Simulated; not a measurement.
**Molecular dynamics, with input and output: AlH₃ClF (part 1 of 5)**

The run: molecular dynamics of AlH₃ClF. Method and program: RKS PBE-D4/6-31G*.

It belongs to a series of runs on one base structure; here: dynamics from the highest image of the converged band. Figures and captions count atoms from 1; the log counts them from 0 in places.

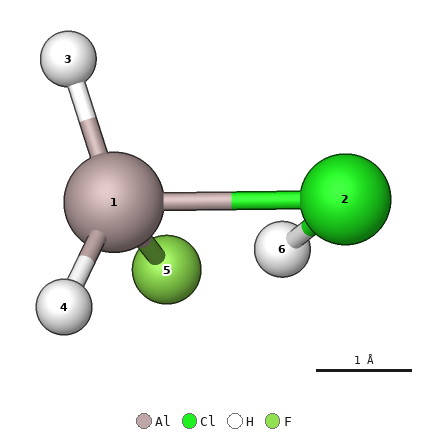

Figure 1. The starting structure (ball-and-stick view, seen at a tilt; atoms are numbered from 1 in the order of the input). Sticks mark near contacts.

The input:
```yaml
crystal:
  periodic: [false, false, false]
  atoms:
    - { symbol: Al, position_ang: [0.015036, -0.29664, -0.072765] }
    - { symbol: Cl, position_ang: [0.015637, 0.006589, 2.348712] }
    - { symbol: H, position_ang: [1.432328, 0.186282, -0.609828] }
    - { symbol: H, position_ang: [-1.429846, 0.109843, -0.599568] }
    - { symbol: F, position_ang: [0.062663, -1.970156, 0.581135] }
    - { symbol: H, position_ang: [0.049482, -1.332115, 1.763113] }
basis:
  gaussian: { orbitals: "6-31G*" }
hamiltonian:
  xc: pbe
  dispersion: d4
md:
  timestep: 0.5
  n_steps: 200
  ensemble: nve
  temperature: 300.0
  initial_velocities: maxwell_boltzmann
  seed: 5153
```

Run as:
```bash
dft run input.yaml --threads 1 --pin off --max-ram 2048MiB --backend cpu --events-out ev --progress --plain --runs-dir out
```

The program's output:
```
Engine: dft, aarch64-unknown-linux-gnu
Functional definition: PBE
  parameter kappa = 0.804
  parameter beta = 0.06672455060314922
  exchange = pbe_x(kappa = kappa, mu = beta*pi^2/3)
  correlation = pbe_c(beta = beta)
699 factors; their error is unknown
mean field evaluation 1: about -21872.4905 eV, gradient 3.0e1 eV
mean field evaluation 2: about -21868.4244 eV, gradient 6.2e1 eV
mean field evaluation 4: about -21874.1926 eV, gradient 2.1e0 eV
mean field evaluation 8: about -21874.1802 eV, gradient 3.1e-2 eV
mean field -21874.18016673 eV, -803.8612942753 hartree, gradient 4.0e-5 eV, S^2 0.000000; 0 other end points of the search recorded, 0 dependent functions left out
the calculation of the forces begins
reference -21874.18020988 eV, -803.8612958614 hartree; 21, 21 occupied and 38, 38 virtual orbitals, 699 factors
md step     0: t =     0.00 fs  T =   300.0 K  F+E_penalty+E_count = -21874.27347985 eV  E_kin = 0.155112 eV  conserved = -21874.11836785 eV  (23 SCF iters)
these checks for a lower state are left out or cut short: starts, cluster_reference, orbital_swaps, neighbouring_geometries, increment
699 factors; their error is unknown
mean field evaluation 16: about -21874.2049 eV, gradient 3.3e-4 eV
mean field -21874.17947041 eV, -803.8612686863 hartree, gradient 1.2e-5 eV, S^2 0.000000; 0 other end points of the search recorded, 0 dependent functions left out
the calculation of the forces begins
reference -21874.17951355 eV, -803.8612702714 hartree; 21, 21 occupied and 38, 38 virtual orbitals, 699 factors
md step     1: t =     0.50 fs  T =   298.8 K  F+E_penalty+E_count = -21874.27284962 eV  E_kin = 0.154486 eV  conserved = -21874.11836383 eV  (27 SCF iters)
[... from here on the SCF iterations and repeated set-up lines of each step are left out, up to the last step ...]
md step     2: t =     1.00 fs  T =   295.0 K  F+E_penalty+E_count = -21874.27089931 eV  E_kin = 0.152546 eV  conserved = -21874.11835350 eV  (27 SCF iters)
md step     3: t =     1.50 fs  T =   289.1 K  F+E_penalty+E_count = -21874.26778980 eV  E_kin = 0.149451 eV  conserved = -21874.11833859 eV  (28 SCF iters)
md step     4: t =     2.00 fs  T =   281.3 K  F+E_penalty+E_count = -21874.26375588 eV  E_kin = 0.145435 eV  conserved = -21874.11832109 eV  (28 SCF iters)
md step     5: t =     2.50 fs  T =   272.3 K  F+E_penalty+E_count = -21874.25907512 eV  E_kin = 0.140772 eV  conserved = -21874.11830299 eV  (26 SCF iters)
md step     6: t =     3.00 fs  T =   262.6 K  F+E_penalty+E_count = -21874.25403596 eV  E_kin = 0.135750 eV  conserved = -21874.11828609 eV  (26 SCF iters)
md step     7: t =     3.50 fs  T =   252.7 K  F+E_penalty+E_count = -21874.24890842 eV  E_kin = 0.130636 eV  conserved = -21874.11827197 eV  (26 SCF iters)
md step     8: t =     4.00 fs  T =   243.0 K  F+E_penalty+E_count = -21874.24391927 eV  E_kin = 0.125658 eV  conserved = -21874.11826156 eV  (27 SCF iters)
md step     9: t =     4.50 fs  T =   234.0 K  F+E_penalty+E_count = -21874.23923436 eV  E_kin = 0.120979 eV  conserved = -21874.11825583 eV  (28 SCF iters)
md step    10: t =     5.00 fs  T =   225.7 K  F+E_penalty+E_count = -21874.23494629 eV  E_kin = 0.116691 eV  conserved = -21874.11825494 eV  (21 SCF iters)
md step    11: t =     5.50 fs  T =   218.2 K  F+E_penalty+E_count = -21874.23107035 eV  E_kin = 0.112812 eV  conserved = -21874.11825875 eV  (20 SCF iters)
md step    12: t =     6.00 fs  T =   211.4 K  F+E_penalty+E_count = -21874.22754704 eV  E_kin = 0.109280 eV  conserved = -21874.11826688 eV  (20 SCF iters)
md step    13: t =     6.50 fs  T =   205.0 K  F+E_penalty+E_count = -21874.22425057 eV  E_kin = 0.105972 eV  conserved = -21874.11827808 eV  (20 SCF iters)
md step    14: t =     7.00 fs  T =   198.7 K  F+E_penalty+E_count = -21874.22100540 eV  E_kin = 0.102714 eV  conserved = -21874.11829133 eV  (22 SCF iters)
md step    15: t =     7.50 fs  T =   192.1 K  F+E_penalty+E_count = -21874.21760637 eV  E_kin = 0.099302 eV  conserved = -21874.11830460 eV  (22 SCF iters)
md step    16: t =     8.00 fs  T =   184.8 K  F+E_penalty+E_count = -21874.21384603 eV  E_kin = 0.095530 eV  conserved = -21874.11831625 eV  (21 SCF iters)
md step    17: t =     8.50 fs  T =   176.4 K  F+E_penalty+E_count = -21874.20954338 eV  E_kin = 0.091219 eV  conserved = -21874.11832467 eV  (22 SCF iters)
md step    18: t =     9.00 fs  T =   166.8 K  F+E_penalty+E_count = -21874.20457293 eV  E_kin = 0.086245 eV  conserved = -21874.11832791 eV  (21 SCF iters)
md step    19: t =     9.50 fs  T =   155.8 K  F+E_penalty+E_count = -21874.19889205 eV  E_kin = 0.080567 eV  conserved = -21874.11832477 eV  (23 SCF iters)
md step    20: t =    10.00 fs  T =   143.6 K  F+E_penalty+E_count = -21874.19255992 eV  E_kin = 0.074245 eV  conserved = -21874.11831472 eV  (21 SCF iters)
md step    21: t =    10.50 fs  T =   130.4 K  F+E_penalty+E_count = -21874.18574487 eV  E_kin = 0.067447 eV  conserved = -21874.11829822 eV  (22 SCF iters)
md step    22: t =    11.00 fs  T =   116.9 K  F+E_penalty+E_count = -21874.17871612 eV  E_kin = 0.060439 eV  conserved = -21874.11827679 eV  (20 SCF iters)
md step    23: t =    11.50 fs  T =   103.6 K  F+E_penalty+E_count = -21874.17181859 eV  E_kin = 0.053566 eV  conserved = -21874.11825305 eV  (20 SCF iters)
md step    24: t =    12.00 fs  T =    91.3 K  F+E_penalty+E_count = -21874.16543165 eV  E_kin = 0.047201 eV  conserved = -21874.11823030 eV  (20 SCF iters)
md step    25: t =    12.50 fs  T =    80.7 K  F+E_penalty+E_count = -21874.15991762 eV  E_kin = 0.041706 eV  conserved = -21874.11821192 eV  (20 SCF iters)
md step    26: t =    13.00 fs  T =    72.3 K  F+E_penalty+E_count = -21874.15556858 eV  E_kin = 0.037368 eV  conserved = -21874.11820080 eV  (21 SCF iters)
md step    27: t =    13.50 fs  T =    66.5 K  F+E_penalty+E_count = -21874.15256130 eV  E_kin = 0.034363 eV  conserved = -21874.11819861 eV  (20 SCF iters)
md step    28: t =    14.00 fs  T =    63.3 K  F+E_penalty+E_count = -21874.15093055 eV  E_kin = 0.032725 eV  conserved = -21874.11820562 eV  (20 SCF iters)
md step    29: t =    14.50 fs  T =    62.6 K  F+E_penalty+E_count = -21874.15056569 eV  E_kin = 0.032345 eV  conserved = -21874.11822044 eV  (20 SCF iters)
md step    30: t =    15.00 fs  T =    63.8 K  F+E_penalty+E_count = -21874.15123229 eV  E_kin = 0.032992 eV  conserved = -21874.11824039 eV  (20 SCF iters)
md step    31: t =    15.50 fs  T =    66.4 K  F+E_penalty+E_count = -21874.15261344 eV  E_kin = 0.034351 eV  conserved = -21874.11826214 eV  (20 SCF iters)
md step    32: t =    16.00 fs  T =    69.8 K  F+E_penalty+E_count = -21874.15436213 eV  E_kin = 0.036080 eV  conserved = -21874.11828231 eV  (20 SCF iters)
md step    33: t =    16.50 fs  T =    73.2 K  F+E_penalty+E_count = -21874.15615421 eV  E_kin = 0.037856 eV  conserved = -21874.11829816 eV  (20 SCF iters)
md step    34: t =    17.00 fs  T =    76.3 K  F+E_penalty+E_count = -21874.15773251 eV  E_kin = 0.039425 eV  conserved = -21874.11830781 eV  (20 SCF iters)
md step    35: t =    17.50 fs  T =    78.6 K  F+E_penalty+E_count = -21874.15893625 eV  E_kin = 0.040626 eV  conserved = -21874.11831065 eV  (20 SCF iters)
md step    36: t =    18.00 fs  T =    80.1 K  F+E_penalty+E_count = -21874.15971242 eV  E_kin = 0.041405 eV  conserved = -21874.11830697 eV  (20 SCF iters)
md step    37: t =    18.50 fs  T =    80.9 K  F+E_penalty+E_count = -21874.16011124 eV  E_kin = 0.041813 eV  conserved = -21874.11829800 eV  (21 SCF iters)
md step    38: t =    19.00 fs  T =    81.2 K  F+E_penalty+E_count = -21874.16026813 eV  E_kin = 0.041983 eV  conserved = -21874.11828542 eV  (20 SCF iters)
md step    39: t =    19.50 fs  T =    81.4 K  F+E_penalty+E_count = -21874.16037756 eV  E_kin = 0.042106 eV  conserved = -21874.11827113 eV  (20 SCF iters)
md step    40: t =    20.00 fs  T =    82.0 K  F+E_penalty+E_count = -21874.16066311 eV  E_kin = 0.042406 eV  conserved = -21874.11825692 eV  (20 SCF iters)
md step    41: t =    20.50 fs  T =    83.4 K  F+E_penalty+E_count = -21874.16134801 eV  E_kin = 0.043103 eV  conserved = -21874.11824456 eV  (21 SCF iters)
md step    42: t =    21.00 fs  T =    85.9 K  F+E_penalty+E_count = -21874.16262825 eV  E_kin = 0.044393 eV  conserved = -21874.11823511 eV  (24 SCF iters)
md step    43: t =    21.50 fs  T =    89.8 K  F+E_penalty+E_count = -21874.16465225 eV  E_kin = 0.046422 eV  conserved = -21874.11822991 eV  (20 SCF iters)
md step    44: t =    22.00 fs  T =    95.3 K  F+E_penalty+E_count = -21874.16750405 eV  E_kin = 0.049275 eV  conserved = -21874.11822909 eV  (20 SCF iters)
md step    45: t =    22.50 fs  T =   102.4 K  F+E_penalty+E_count = -21874.17119604 eV  E_kin = 0.052963 eV  conserved = -21874.11823300 eV  (21 SCF iters)
md step    46: t =    23.00 fs  T =   111.1 K  F+E_penalty+E_count = -21874.17566532 eV  E_kin = 0.057424 eV  conserved = -21874.11824114 eV  (22 SCF iters)
md step    47: t =    23.50 fs  T =   120.9 K  F+E_penalty+E_count = -21874.18077900 eV  E_kin = 0.062526 eV  conserved = -21874.11825345 eV  (27 SCF iters)
md step    48: t =    24.00 fs  T =   131.7 K  F+E_penalty+E_count = -21874.18634230 eV  E_kin = 0.068074 eV  conserved = -21874.11826844 eV  (27 SCF iters)
md step    49: t =    24.50 fs  T =   142.8 K  F+E_penalty+E_count = -21874.19211609 eV  E_kin = 0.073831 eV  conserved = -21874.11828493 eV  (28 SCF iters)
md step    50: t =    25.00 fs  T =   153.8 K  F+E_penalty+E_count = -21874.19783745 eV  E_kin = 0.079536 eV  conserved = -21874.11830140 eV  (28 SCF iters)
md step    51: t =    25.50 fs  T =   164.3 K  F+E_penalty+E_count = -21874.20324529 eV  E_kin = 0.084929 eV  conserved = -21874.11831601 eV  (28 SCF iters)
md step    52: t =    26.00 fs  T =   173.6 K  F+E_penalty+E_count = -21874.20810917 eV  E_kin = 0.089782 eV  conserved = -21874.11832694 eV  (28 SCF iters)
md step    53: t =    26.50 fs  T =   181.7 K  F+E_penalty+E_count = -21874.21225835 eV  E_kin = 0.093926 eV  conserved = -21874.11833251 eV  (27 SCF iters)
md step    54: t =    27.00 fs  T =   188.1 K  F+E_penalty+E_count = -21874.21560796 eV  E_kin = 0.097277 eV  conserved = -21874.11833143 eV  (28 SCF iters)
md step    55: t =    27.50 fs  T =   193.1 K  F+E_penalty+E_count = -21874.21817798 eV  E_kin = 0.099855 eV  conserved = -21874.11832298 eV  (27 SCF iters)
md step    56: t =    28.00 fs  T =   196.9 K  F+E_penalty+E_count = -21874.22010160 eV  E_kin = 0.101794 eV  conserved = -21874.11830796 eV  (28 SCF iters)
md step    57: t =    28.50 fs  T =   199.8 K  F+E_penalty+E_count = -21874.22161665 eV  E_kin = 0.103329 eV  conserved = -21874.11828764 eV  (28 SCF iters)
md step    58: t =    29.00 fs  T =   202.6 K  F+E_penalty+E_count = -21874.22304251 eV  E_kin = 0.104778 eV  conserved = -21874.11826456 eV  (27 SCF iters)
md step    59: t =    29.50 fs  T =   206.0 K  F+E_penalty+E_count = -21874.22474063 eV  E_kin = 0.106499 eV  conserved = -21874.11824187 eV  (27 SCF iters)
md step    60: t =    30.00 fs  T =   210.5 K  F+E_penalty+E_count = -21874.22706509 eV  E_kin = 0.108842 eV  conserved = -21874.11822283 eV  (27 SCF iters)
md step    61: t =    30.50 fs  T =   216.8 K  F+E_penalty+E_count = -21874.23031137 eV  E_kin = 0.112101 eV  conserved = -21874.11821025 eV  (24 SCF iters)
md step    62: t =    31.00 fs  T =   225.3 K  F+E_penalty+E_count = -21874.23467254 eV  E_kin = 0.116466 eV  conserved = -21874.11820621 eV  (27 SCF iters)
md step    63: t =    31.50 fs  T =   236.0 K  F+E_penalty+E_count = -21874.24021067 eV  E_kin = 0.122000 eV  conserved = -21874.11821110 eV  (27 SCF iters)
md step    64: t =    32.00 fs  T =   248.8 K  F+E_penalty+E_count = -21874.24685030 eV  E_kin = 0.128626 eV  conserved = -21874.11822410 eV  (27 SCF iters)
md step    65: t =    32.50 fs  T =   263.3 K  F+E_penalty+E_count = -21874.25439216 eV  E_kin = 0.136149 eV  conserved = -21874.11824348 eV  (27 SCF iters)
md step    66: t =    33.00 fs  T =   279.0 K  F+E_penalty+E_count = -21874.26254235 eV  E_kin = 0.144275 eV  conserved = -21874.11826714 eV  (27 SCF iters)
md step    67: t =    33.50 fs  T =   295.2 K  F+E_penalty+E_count = -21874.27094789 eV  E_kin = 0.152655 eV  conserved = -21874.11829325 eV  (27 SCF iters)
md step    68: t =    34.00 fs  T =   311.2 K  F+E_penalty+E_count = -21874.27922898 eV  E_kin = 0.160908 eV  conserved = -21874.11832055 eV  (26 SCF iters)
md step    69: t =    34.50 fs  T =   326.2 K  F+E_penalty+E_count = -21874.28700170 eV  E_kin = 0.168653 eV  conserved = -21874.11834911 eV  (27 SCF iters)
md step    70: t =    35.00 fs  T =   339.4 K  F+E_penalty+E_count = -21874.29388738 eV  E_kin = 0.175508 eV  conserved = -21874.11837889 eV  (27 SCF iters)
md step    71: t =    35.50 fs  T =   350.3 K  F+E_penalty+E_count = -21874.29951742 eV  E_kin = 0.181108 eV  conserved = -21874.11840903 eV  (26 SCF iters)
md step    72: t =    36.00 fs  T =   358.0 K  F+E_penalty+E_count = -21874.30354795 eV  E_kin = 0.185110 eV  conserved = -21874.11843776 eV  (27 SCF iters)
md step    73: t =    36.50 fs  T =   362.1 K  F+E_penalty+E_count = -21874.30569781 eV  E_kin = 0.187239 eV  conserved = -21874.11845888 eV  (27 SCF iters)
md step    74: t =    37.00 fs  T =   362.4 K  F+E_penalty+E_count = -21874.30583471 eV  E_kin = 0.187371 eV  conserved = -21874.11846389 eV  (27 SCF iters)
md step    75: t =    37.50 fs  T =   359.1 K  F+E_penalty+E_count = -21874.30410084 eV  E_kin = 0.185659 eV  conserved = -21874.11844187 eV  (27 SCF iters)
md step    76: t =    38.00 fs  T =   353.3 K  F+E_penalty+E_count = -21874.30105141 eV  E_kin = 0.182665 eV  conserved = -21874.11838681 eV  (27 SCF iters)
md step    77: t =    38.50 fs  T =   347.0 K  F+E_penalty+E_count = -21874.29771755 eV  E_kin = 0.179413 eV  conserved = -21874.11830444 eV  (26 SCF iters)
md step    78: t =    39.00 fs  T =   342.9 K  F+E_penalty+E_count = -21874.29548936 eV  E_kin = 0.177272 eV  conserved = -21874.11821738 eV  (27 SCF iters)
md step    79: t =    39.50 fs  T =   343.5 K  F+E_penalty+E_count = -21874.29575374 eV  E_kin = 0.177592 eV  conserved = -21874.11816182 eV  (24 SCF iters)
md step    80: t =    40.00 fs  T =   350.4 K  F+E_penalty+E_count = -21874.29935497 eV  E_kin = 0.181184 eV  conserved = -21874.11817125 eV  (27 SCF iters)
md step    81: t =    40.50 fs  T =   363.3 K  F+E_penalty+E_count = -21874.30611289 eV  E_kin = 0.187857 eV  conserved = -21874.11825624 eV  (26 SCF iters)
md step    82: t =    41.00 fs  T =   379.6 K  F+E_penalty+E_count = -21874.31468479 eV  E_kin = 0.196289 eV  conserved = -21874.11839583 eV  (27 SCF iters)
md step    83: t =    41.50 fs  T =   395.2 K  F+E_penalty+E_count = -21874.32290093 eV  E_kin = 0.204356 eV  conserved = -21874.11854528 eV  (26 SCF iters)
md step    84: t =    42.00 fs  T =   405.7 K  F+E_penalty+E_count = -21874.32844249 eV  E_kin = 0.209784 eV  conserved = -21874.11865812 eV  (26 SCF iters)
md step    85: t =    42.50 fs  T =   407.8 K  F+E_penalty+E_count = -21874.32954629 eV  E_kin = 0.210841 eV  conserved = -21874.11870529 eV  (26 SCF iters)
md step    86: t =    43.00 fs  T =   399.9 K  F+E_penalty+E_count = -21874.32545711 eV  E_kin = 0.206775 eV  conserved = -21874.11868184 eV  (26 SCF iters)
md step    87: t =    43.50 fs  T =   382.8 K  F+E_penalty+E_count = -21874.31652430 eV  E_kin = 0.197924 eV  conserved = -21874.11860073 eV  (26 SCF iters)
md step    88: t =    44.00 fs  T =   358.8 K  F+E_penalty+E_count = -21874.30401297 eV  E_kin = 0.185529 eV  conserved = -21874.11848412 eV  (26 SCF iters)
md step    89: t =    44.50 fs  T =   331.5 K  F+E_penalty+E_count = -21874.28976340 eV  E_kin = 0.171408 eV  conserved = -21874.11835531 eV  (27 SCF iters)
md step    90: t =    45.00 fs  T =   304.8 K  F+E_penalty+E_count = -21874.27581856 eV  E_kin = 0.157583 eV  conserved = -21874.11823567 eV  (27 SCF iters)
md step    91: t =    45.50 fs  T =   282.3 K  F+E_penalty+E_count = -21874.26408039 eV  E_kin = 0.145937 eV  conserved = -21874.11814330 eV  (27 SCF iters)
md step    92: t =    46.00 fs  T =   266.7 K  F+E_penalty+E_count = -21874.25601371 eV  E_kin = 0.137920 eV  conserved = -21874.11809400 eV  (26 SCF iters)
md step    93: t =    46.50 fs  T =   259.7 K  F+E_penalty+E_count = -21874.25239330 eV  E_kin = 0.134292 eV  conserved = -21874.11810123 eV  (26 SCF iters)
md step    94: t =    47.00 fs  T =   261.0 K  F+E_penalty+E_count = -21874.25309880 eV  E_kin = 0.134924 eV  conserved = -21874.11817437 eV  (25 SCF iters)
md step    95: t =    47.50 fs  T =   268.2 K  F+E_penalty+E_count = -21874.25699118 eV  E_kin = 0.138678 eV  conserved = -21874.11831309 eV  (25 SCF iters)
md step    96: t =    48.00 fs  T =   277.5 K  F+E_penalty+E_count = -21874.26195385 eV  E_kin = 0.143454 eV  conserved = -21874.11849956 eV  (26 SCF iters)
md step    97: t =    48.50 fs  T =   283.4 K  F+E_penalty+E_count = -21874.26522071 eV  E_kin = 0.146532 eV  conserved = -21874.11868853 eV  (26 SCF iters)
md step    98: t =    49.00 fs  T =   281.0 K  F+E_penalty+E_count = -21874.26411216 eV  E_kin = 0.145305 eV  conserved = -21874.11880716 eV  (23 SCF iters)
md step    99: t =    49.50 fs  T =   267.6 K  F+E_penalty+E_count = -21874.25715406 eV  E_kin = 0.138378 eV  conserved = -21874.11877633 eV  (25 SCF iters)
md step   100: t =    50.00 fs  T =   245.0 K  F+E_penalty+E_count = -21874.24521985 eV  E_kin = 0.126658 eV  conserved = -21874.11856194 eV  (25 SCF iters)
md step   101: t =    50.50 fs  T =   219.9 K  F+E_penalty+E_count = -21874.23192417 eV  E_kin = 0.113692 eV  conserved = -21874.11823266 eV  (26 SCF iters)
md step   102: t =    51.00 fs  T =   202.1 K  F+E_penalty+E_count = -21874.22247240 eV  E_kin = 0.104512 eV  conserved = -21874.11796029 eV  (26 SCF iters)
md step   103: t =    51.50 fs  T =   199.5 K  F+E_penalty+E_count = -21874.22105347 eV  E_kin = 0.103136 eV  conserved = -21874.11791796 eV  (20 SCF iters)
md step   104: t =    52.00 fs  T =   213.0 K  F+E_penalty+E_count = -21874.22829614 eV  E_kin = 0.110154 eV  conserved = -21874.11814201 eV  (26 SCF iters)
md step   105: t =    52.50 fs  T =   236.4 K  F+E_penalty+E_count = -21874.24075014 eV  E_kin = 0.122252 eV  conserved = -21874.11849848 eV  (26 SCF iters)
md step   106: t =    53.00 fs  T =   259.3 K  F+E_penalty+E_count = -21874.25285554 eV  E_kin = 0.134062 eV  conserved = -21874.11879352 eV  (27 SCF iters)
md step   107: t =    53.50 fs  T =   272.6 K  F+E_penalty+E_count = -21874.25985082 eV  E_kin = 0.140945 eV  conserved = -21874.11890583 eV  (25 SCF iters)
md step   108: t =    54.00 fs  T =   272.4 K  F+E_penalty+E_count = -21874.25968368 eV  E_kin = 0.140853 eV  conserved = -21874.11883037 eV  (25 SCF iters)
md step   109: t =    54.50 fs  T =   260.3 K  F+E_penalty+E_count = -21874.25321414 eV  E_kin = 0.134578 eV  conserved = -21874.11863581 eV  (25 SCF iters)
md step   110: t =    55.00 fs  T =   241.5 K  F+E_penalty+E_count = -21874.24325073 eV  E_kin = 0.124846 eV  conserved = -21874.11840523 eV  (26 SCF iters)
md step   111: t =    55.50 fs  T =   222.6 K  F+E_penalty+E_count = -21874.23328644 eV  E_kin = 0.115085 eV  conserved = -21874.11820191 eV  (26 SCF iters)
md step   112: t =    56.00 fs  T =   209.7 K  F+E_penalty+E_count = -21874.22648221 eV  E_kin = 0.108420 eV  conserved = -21874.11806230 eV  (27 SCF iters)
md step   113: t =    56.50 fs  T =   207.0 K  F+E_penalty+E_count = -21874.22504641 eV  E_kin = 0.107044 eV  conserved = -21874.11800213 eV  (27 SCF iters)
md step   114: t =    57.00 fs  T =   216.5 K  F+E_penalty+E_count = -21874.22994142 eV  E_kin = 0.111916 eV  conserved = -21874.11802533 eV  (27 SCF iters)
```

The PBE-D4/6-31G* dynamics run behind this (6 atoms in its input) took 4.7 min on one thread of Arm Neoverse V1, with a peak memory of 0.1 GiB. The host was shared, so the time is rough. The program was a development build.
